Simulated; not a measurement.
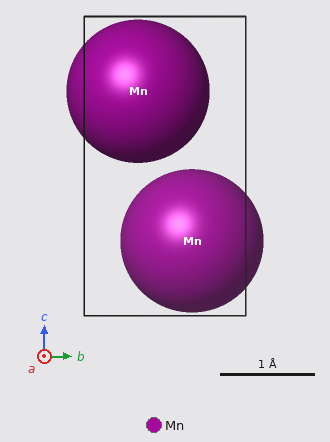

*The structure as given in the input (spheres-only view of the cell of the calculation, along the a axis). An atom can appear more than once, as a periodic image.*

# Single-point calculation, with input and output: Mn

- system: Mn (2 atoms in the cell)
- method: DFT, LDA, plane waves, PAW, Ueff = 3 eV on Mn d, spin-polarised

Input:
```yaml
crystal:
  lattice:
    - [1.9962970554, 0.0, 0.0]
    - [-0.9981485277, 1.7288439634, 0.0]
    - [0.0, 0.0, 3.2017329021]
  atoms:
    - { symbol: Mn, position: [0.3333333333, 0.6666666667, 0.25], spin: 3.0 }
    - { symbol: Mn, position: [0.6666666667, 0.3333333333, 0.75], spin: 3.0 }
magnetization:
  spin_polarized: true
kpoints:
  mp_grid: { grid: [20, 20, 11] }
scf:
  occupations: { method: fermi_dirac, width: 0.08 }
  algorithm: density_mixing
  mixing: { algorithm: anderson, beta: 0.5 }
hamiltonian:
  xc: lda
  pseudopotentials: { kind: paw }
  hubbard: { sites: [{ species: Mn, l: d, u_eff: 3.0 }], double_counting: fll }
output:
  forces: true
  stress: true
  eigenvalues: true
  populations: true
  write_density: true
  write_potential: true
  elf: true
  volumetric_format: npy
```

Command:
```bash
dft run input.yaml --threads 1 --pin off --max-ram 3072MiB --backend cpu --events-out ev --progress --plain --runs-dir out
```

The program's output:
```
Mn: projections on atomic orbitals take those of the free atom [Ne] 3s2 3p6 3d5 4s2, of charge +0.00 (hamiltonian.pseudopotentials.projection_atoms); the dataset's partial waves leave at most 9.0e-7 of an orbital's norm unspanned inside its sphere
Engine: dft, aarch64-unknown-linux-gnu
Pseudopotentials: kind: paw
Pseudopotential: Mn, paw, valence charge 15, recommended cutoff 420 eV (normal), Mn.paw
Functional definition: SPW92
  exchange = slater_x
  correlation = pw_c
Crystal: 2 atoms, lattice volume = 11.050 Å³
Basis set: ecut = 420 eV, 233 PW (Γ)
Bands: 22, of which v1, the nominal top of the filled ones, is band 15 counted from 1 (14 counted from 0)
Symmetry: 24 space group operations
Space group: P63/mmc (ITA 194), of the structure as read, at distance tolerance 2.2e-5 Å
Magnetic group: BNS 194.263 (UNI 1493), of the structure as read, at distance tolerance 2.2e-5 Å
k-points: 264 of 4400
Non-local potential: Mn, projectors of the file, l = 0: 3, l = 1: 2, l = 2: 3, l = 3: 1
PAW form: soft (Blöchl's): semilocal exchange-correlation on the pseudo side does not see the compensation charge
PAW frozen core: Mn, regenerated for the run's functional, and the local potential with it (the file was generated under x = pbe(κ = 0.804, μ = 0.2195149727645171), c = pbe(β = 0.06672455060314922))
PAW one-centre angular grid: Mn, 590 points (default); XC on 64 Gauss nodes
Initial density: superposition of atomic densities (chi_scale 0.1, normalization cell)
Starting moments: Σ|m| = 6 μB on 2 of 2 sites
Initial wavefunctions: pseudopotential atomic-orbital guess
Functional: x = slater, c = lda
iter 1 solved again at ethr=1.47e-3 eV; its pass at ethr=3.10e-3 eV (dr2=4.40e-1 eV) is discarded
SCF iter   1: F=—  HF=-7660.498700 eV  |F-HF|=—  |Δ(HF+E_count)|=         —  Δρ=2.65e-1 (↑2.65e-1 ↓2.06e-1)  dr2=4.38e-1  dr2_m=5.50e0  M=2.672 μB ∫|m|=2.672 μB  β_m=0.50  ethr=1.47e-3  ⟨swp⟩=1.0  Hψ=61169  notcnv=0
preconditioner: auto → none  [metal: Δε(μ)=0.006 eV  Ē_g=35.198 eV  σ=0.080 eV  W_gap=0.02  n_scr=2 (ndim 8)  ℏωp=57.0 eV  f_vac=0.000  D(μ)=1.32/eV (n_scr^D=22)  sad-step TF]
SCF iter   2: F=—  HF=-7662.242393 eV  |F-HF|=—  |Δ(HF+E_count)|=    1.74e0  Δρ=1.84e-1 (↑1.84e-1 ↓1.63e-1)  dr2=6.81e-2  dr2_m=3.03e0  M=1.984 μB ∫|m|=1.984 μB  β_m=0.50  ethr=1.46e-3  ⟨swp⟩=4.1  Hψ=24376  notcnv=0  defer=31  κ⁻¹=1.0e0(r=1)
SCF iter   3: F=—  HF=-7663.220654 eV  |F-HF|=—  |Δ(HF+E_count)|=   9.78e-1  Δρ=1.33e-1 (↑1.23e-1 ↓1.33e-1)  dr2=7.83e-3  dr2_m=1.67e0  M=1.486 μB ∫|m|=1.486 μB  β_m=0.50  ethr=2.27e-4  ⟨swp⟩=4.5  Hψ=28759  notcnv=0  defer=289  κ⁻¹=9.4e-4(r=2)
SCF iter   4: F=—  HF=-7663.720726 eV  |F-HF|=—  |Δ(HF+E_count)|=   5.00e-1  Δρ=9.87e-2 (↑9.87e-2 ↓9.80e-2)  dr2=4.34e-4  dr2_m=9.79e-1  M=1.088 μB ∫|m|=1.088 μB  β_m=0.50  ethr=2.61e-5  ⟨swp⟩=2.4  Hψ=21510  notcnv=0  defer=484  κ⁻¹=5.3e-4(r=3)
SCF iter   5: F=—  HF=-7663.980671 eV  |F-HF|=—  |Δ(HF+E_count)|=   2.60e-1  Δρ=7.73e-2 (↑7.61e-2 ↓7.73e-2)  dr2=2.78e-4  dr2_m=5.96e-1  M=0.765 μB ∫|m|=0.765 μB  β_m=0.50  ethr=1.45e-6  ⟨swp⟩=4.0  Hψ=27890  notcnv=0  defer=477  κ⁻¹=4.8e-5(r=4)
SCF iter   6: F=—  HF=-7664.127354 eV  |F-HF|=—  |Δ(HF+E_count)|=   1.47e-1  Δρ=5.90e-2 (↑5.81e-2 ↓5.90e-2)  dr2=1.15e-4  dr2_m=3.47e-1  M=0.530 μB ∫|m|=0.530 μB  β_m=0.50  ethr=9.25e-7  ⟨swp⟩=4.1  Hψ=27686  notcnv=0  defer=474  κ⁻¹=1.1e-5(r=5)
SCF iter   7: F=—  HF=-7664.208097 eV  |F-HF|=—  |Δ(HF+E_count)|=   8.07e-2  Δρ=4.31e-2 (↑4.19e-2 ↓4.31e-2)  dr2=1.46e-4  dr2_m=1.83e-1  M=0.380 μB ∫|m|=0.380 μB  β_m=0.88  ethr=3.85e-7  ⟨swp⟩=4.3  Hψ=27309  notcnv=0  defer=470
Mixer restart at iter 7: flushing history
spin-set hold released at iteration 7 (site moments contracting): the magnetisation degrees of freedom join the quasi-Newton model from the next iteration; the mixer history was flushed
SCF iter   8: F=—  HF=-7664.244904 eV  |F-HF|=—  |Δ(HF+E_count)|=   3.68e-2  Δρ=1.52e-2 (↑1.52e-2 ↓1.46e-2)  dr2=5.02e-5  dr2_m=2.26e-2  M=0.265 μB ∫|m|=0.265 μB  β_m=1.00  ethr=3.85e-7  ⟨swp⟩=2.9  Hψ=21902  notcnv=0  defer=450  κ⁻¹=1.0e0(r=1)
SCF iter   9: F=—  HF=-7664.275091 eV  |F-HF|=—  |Δ(HF+E_count)|=   3.02e-2  Δρ=5.30e-3 (↑5.01e-3 ↓5.30e-3)  dr2=1.43e-5  dr2_m=2.69e-3  M=0.146 μB ∫|m|=0.146 μB  β_m=0.50  ethr=1.67e-7  ⟨swp⟩=4.8  Hψ=29539  notcnv=0  defer=441  κ⁻¹=3.7e-3(r=2)
SCF iter  10: F=—  HF=-7664.290616 eV  |F-HF|=—  |Δ(HF+E_count)|=   1.55e-2  Δρ=1.37e-3 (↑1.37e-3 ↓9.19e-4)  dr2=1.25e-5  dr2_m=1.32e-4  M=0.021 μB ∫|m|=0.021 μB  β_m=0.50  ethr=4.76e-8  ⟨swp⟩=5.7  Hψ=37407  notcnv=0  defer=433  κ⁻¹=2.5e-4(r=3)
SCF iter  11: F=—  HF=-7664.291008 eV  |F-HF|=—  |Δ(HF+E_count)|=   3.91e-4  Δρ=5.06e-4 (↑4.97e-4 ↓5.06e-4)  dr2=9.44e-7  dr2_m=2.49e-5  M=0.004 μB ∫|m|=0.005 μB  β_m=1.00  ethr=4.16e-8  ⟨swp⟩=3.4  Hψ=23173  notcnv=0  defer=427  κ⁻¹=6.4e-5(r=4)
SCF iter  12: F=—  HF=-7664.291056 eV  |F-HF|=—  |Δ(HF+E_count)|=   4.86e-5  Δρ=9.67e-5 (↑9.20e-5 ↓9.67e-5)  dr2=1.92e-7  dr2_m=7.62e-7  M=-0.001 μB ∫|m|=0.001 μB  β_m=0.50  ethr=3.15e-9  ⟨swp⟩=5.5  Hψ=30368  notcnv=0  defer=427  κ⁻¹=1.7e-6(r=5)
SCF iter  13: F=—  HF=-7664.291057 eV  |F-HF|=—  |Δ(HF+E_count)|=   5.76e-7  Δρ=2.24e-5 (↑1.15e-5 ↓2.24e-5)  dr2=1.40e-8  dr2_m=2.18e-8  M=0.000 μB ∫|m|=0.000 μB  β_m=1.00  ethr=3.33e-10  ⟨swp⟩=18.0  Hψ=121802  notcnv=0  κ⁻¹=5.3e-7(r=6)
iter 14 did not close the SCF: its close was put off for a magnetic moment that had not settled (scf_convergence_deferred on its scf_iter line)
SCF iter  14: F=-7664.291057 eV  HF=-7664.291057 eV  |F-HF|=1.50e-8  |Δ(HF+E_count)|=   1.55e-7  Δρ=6.79e-6 (↑6.79e-6 ↓4.35e-6)  dr2=9.06e-10  dr2_m=2.59e-9  M=0.000 μB ∫|m|=0.000 μB  β_m=1.00  ethr=4.66e-11  ⟨swp⟩=13.8  Hψ=87041  notcnv=0  κ⁻¹=1.2e-8(r=7)
iter 15 did not close the SCF: its close was put off for a magnetic moment that had not settled (scf_convergence_deferred on its scf_iter line)
SCF iter  15: F=-7664.291057 eV  HF=-7664.291057 eV  |F-HF|=9.62e-10  |Δ(HF+E_count)|=   2.02e-8  Δρ=3.03e-6 (↑3.03e-6 ↓2.12e-6)  dr2=8.87e-11  dr2_m=6.34e-10  M=0.000 μB ∫|m|=0.000 μB  β_m=0.50  ethr=3.02e-12  ⟨swp⟩=10.8  Hψ=84832  notcnv=0  κ⁻¹=3.3e-8(r=7)
SCF iter  16: F=-7664.291057 eV  HF=-7664.291057 eV  |F-HF|=9.82e-11  |Δ(HF+E_count)|=   1.28e-9  Δρ=4.67e-7 (↑3.76e-7 ↓4.67e-7)  dr2=1.03e-11  dr2_m=8.72e-12  M=-0.000 μB ∫|m|=0.000 μB  ethr=1.00e-12  ⟨swp⟩=9.8  Hψ=79179  notcnv=0
SCF 1 converged in 16 iterations: F = -7664.291057 eV  dr2 = 1.03e-11
  greatest PAW one-centre occupation: 1.011 electrons in one spin orbital (limit 2), on the Mn atom at site 1 (counted from 0), in its partial waves of l = 1
```

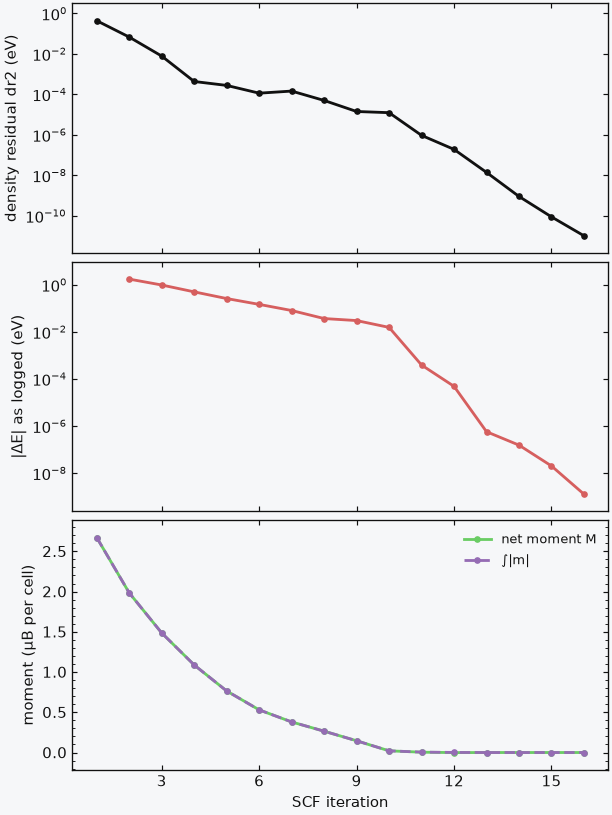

*Convergence of the self-consistent field: density residual dr2, size of the energy change and magnetic moment against the SCF iteration.*

The residual falls almost steadily, with no more than small rises. The net moment goes from 2.7 to 0.0 μB per cell, and ∫|m| falls to zero.

```
WARN: the starting moments were not kept: the SCF closed with an absolute magnetisation of 4.9e-6 μB, where they sum to 6 μB in size (2 sites). That is at most 0.1 of that sum. Measured as dr2_m measures the in/out step, that magnetisation stands 2.6e-11 eV from none, at or under the dr2_threshold of 1.0e-7 eV: it is no larger than a step whose dr2_m would equal this threshold. The system may hold no moment; this SCF shows only that its start led to no more than that. To try another start: raise the starting moments (crystal.atoms[].spin, magnetization.per_species, magnetization.initial_magnetization, or on a non-collinear deck that types none of these the spinor_matrix: blocks that start its atoms; where the total moment is fixed, keep their sum and leave initial_magnetization as it is; typed ones take the place of any that the run laid by itself, positive ones on a crystal's lanthanoids without a Hubbard term where scf.initial_density.shell_occupations: [] is typed) or, if the notice of its spin-set hold's release reads "site moments contracting" or "site moments show no strong build", lengthen the hold (scf.mixing.spin_hold: { on: { confirm: 4 } }). Each may lead to a state that holds a moment. A second SCF, from the converged charge density, with the starting moments and any scf.initial_density.shell_occupations laid on it anew, would have followed, and was not run: the deck does not ask for one (magnetization.retry_lost_moments is false, the default). To let it run, set magnetization.retry_lost_moments: true and run the deck again, where that key's refused combinations let it; where memory then withholds it, that run's warning says so.
this state was not tested for a lower state beside it, because the mixer in use, unlike msr1, does not test its closes by its own steps (another_mixer; see scf.mixing.algorithm and scf.lower_state_search)
SCF converged after 16 iterations
Magnetization: -0.0000 μB (15.0000 up, 15.0000 down)
Absolute magnetization: 0.0000 μB (∫|ρ↑−ρ↓|, with the PAW one-centre terms)
Spin contamination: 0.0000 ħ² per cell (⟨S²⟩ above its minimum at these occupations)
Per-site moments (μB) at R_I (Å): [(-2.1961529621126936e-6, 0.8136999339371667), (-2.1961529621204613e-6, 0.8136999339371667)]
Free energy (F): -7664.291057 eV
Harris-Foulkes:  -7664.291057 eV  (|F-HF|=9.82e-11)
Internal energy: -7664.264251 eV  (E = F + TS)
E sigma→0 (E₀):  -7664.277654 eV
Entropy (-TS):   -0.026806 eV (-13.403 meV/atom)
Fermi energy:    41.378960 eV
--- Per-component energies (eV) ---
  E_band       = 286.916345
  E_kinetic    = 684.117144
  E_local      = -1693.247309  (includes V_loc(G=0)·N_el)
  E_nonlocal   = 514.341314
  E_hartree    = 860.552826
  E_xc         = -248.357313
  E_vxc        = -320.270194  (∫ρ·V_xc dr)
  E_hubbard    = 6.890185  (on-site DFT+U / exact-exchange correction)
  E_vhub       = -5.494475  (the Hubbard potential's part of the band-sum identity)
  E_paw        = -2496.492846  (= ΣΔE_a)
  E_vpaw       = -613.635923  (= ΣTr[D̂ρ^β])
  E_aug_tail   = -0.000018  (compensation charges beyond the density's cutoff)
  E_ewald      = -5292.836139
  E_core_change = 0.767906  (= ΣΔE_core)
  E_smearing   = -0.026806  (= −TS)
  E_closure    = 0.000000  (closes the sum)
  Σ components = -7664.291057   (vs F -7664.291057, Δ=0.00e0)
--- Forces (eV/Å), atoms counted from 1 ---
  atom   1  Mn     0.00000000    -0.00000000     0.00000000
  atom   2  Mn    -0.00000000     0.00000000     0.00000000
  max |Σ_I F_I| component: 1.85e-17 eV/Å
--- Stress (GPa, compression-positive) ---
      660.575921      -0.000000      -0.000000
        0.000000     660.575921       0.000000
       -0.000000       0.000000     659.134523
  P = ⅓ Tr σ = 660.0955 GPa (6600.955 kbar)
--- Band table (eV; the first three rows and the last of 528) ---
  k-point 0 ↑: bands = ["-38.9280", "-37.0689", "-9.9160", "-5.1031", "-5.1031", "-4.4269", "-4.4269", "-4.3141", "32.2612", "32.4510", "38.2404", "38.2404", "38.4378", "39.5880", "39.5880", "40.7834", "40.7834", "44.8734", "44.8734", "46.3629", "62.3831", "66.3297"]
  k-point 1 ↑: bands = ["-38.8931", "-37.1108", "-9.8069", "-5.0897", "-5.0897", "-4.4408", "-4.4408", "-4.4358", "32.3419", "32.6162", "38.1554", "38.1554", "38.3598", "39.4872", "39.4872", "40.9921", "40.9921", "44.8899", "44.8899", "45.9523", "62.8190", "66.0335"]
  k-point 2 ↑: bands = ["-38.7907", "-37.2319", "-9.4884", "-5.0504", "-5.0504", "-4.7883", "-4.4814", "-4.4814", "32.5797", "33.0761", "37.9866", "37.9866", "38.1616", "39.2183", "39.2183", "41.5212", "41.5212", "44.8628", "44.9036", "44.9036", "63.9404", "65.4914"]
  k-point 263 ↓: bands = ["-36.7538", "-36.7382", "-8.7924", "-8.7614", "-7.7000", "-7.4397", "-5.2193", "-5.1816", "34.2896", "34.5634", "35.1817", "35.6162", "38.6353", "38.6933", "40.7757", "41.0734", "45.0465", "45.1613", "57.7014", "57.8832", "60.1098", "60.8619"]
Occupation matrices written to [file]
--- Löwdin populations: 2 sites ---
  site symbol       q [e]    m [muB]
     0     Mn     14.9213    -0.0000
     1     Mn     14.9213    -0.0000
  spilling = 0.005248 (of n_electrons = 30.000000)
```

File populations.tsv:
```
# site	symbol	l	j	q_up	q_dn
# orbitals = lowdin
# n_electrons = 30.000000
# spilling = 0.005248
# projection_atom_Mn: [Ne] 3s2 3p6 3d5 4s2
0	Mn	0_3S	-	0.992751	0.992751
0	Mn	0_4S	-	0.248461	0.248461
0	Mn	1_3P	-	2.982060	2.982060
0	Mn	2_3D	-	3.237368	3.237370
1	Mn	0_3S	-	0.992751	0.992751
1	Mn	0_4S	-	0.248461	0.248461
1	Mn	1_3P	-	2.982060	2.982060
1	Mn	2_3D	-	3.237368	3.237370
```

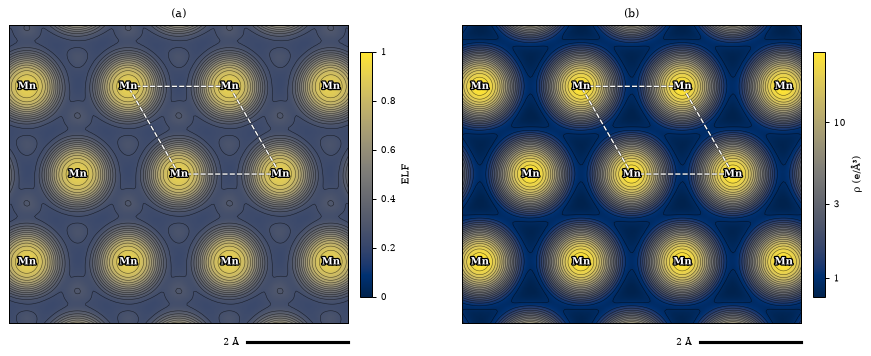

*(a) electron localisation function; (b) valence electron density on the (001) plane of the conventional cell.*

Mn–Mn (2.00 Å): the density is about 0.94 e/Å³ at the midpoint; the ELF is about 0.20 at the midpoint (no localised pair between them). Away from the nuclei the density in this plane falls to 0.76 e/Å³ at its lowest. The strong features right at Mn lie inside the PAW spheres (semicore, d or f shells) and say nothing about bonding. Core electrons are frozen (PAW), so the fields are smoothed inside the atomic spheres.

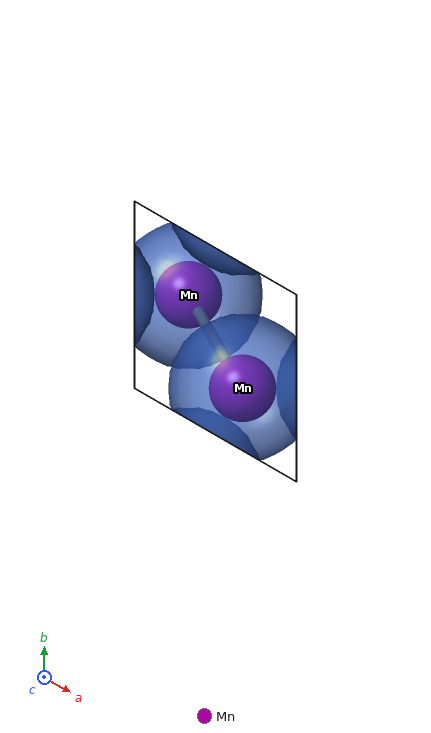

*Isosurface of the valence pseudo-density at 1.5 e/Å³ (blue), seen along the c axis. Sticks mark near contacts. The outline is the cell set on symmetry axes.*

At this value the density breaks into separate islands; it holds about 80 % of the electrons treated as valence (semicore included). It is pinched off along the Mn–Mn (1.97 Å) contacts. On the grid the lowest density along these lines, outside the cores, is 0.99 e/Å³ (Mn–Mn, 1.97 Å).

Summary:

- outcome: converged
- space group (tolerance 0.01 Å): P6₃/mmc (194)
- electrons treated: 30
- free energy: −7664.2911 eV
- Fermi energy: 41.379 eV
- net moment of the cell: 0.00 μB
- integrated absolute moment: 0.00 μB
- pressure: 660.10 GPa
- largest force (length of the vector): under 0.001 eV/Å
- hardware: 1 thread of Arm Neoverse V1, 112 GiB of memory available, shared host
- wall time: 39 s
- peak memory: 0.42 GiB

Notes:

Settings chosen away from the usual ones: scf.algorithm = "density_mixing", scf.mixing.algorithm = "anderson", scf.mixing.beta = 0.5, hamiltonian.hubbard = {"sites": [{"species": "Mn", "l": "d", "u_eff": 3.0}], "double_counting": "fll"}. The program warns: some starting moments were not kept; the state was not tested for a lower one. The cell is under a pressure of 660 GPa at this level, so it is not at its equilibrium volume.
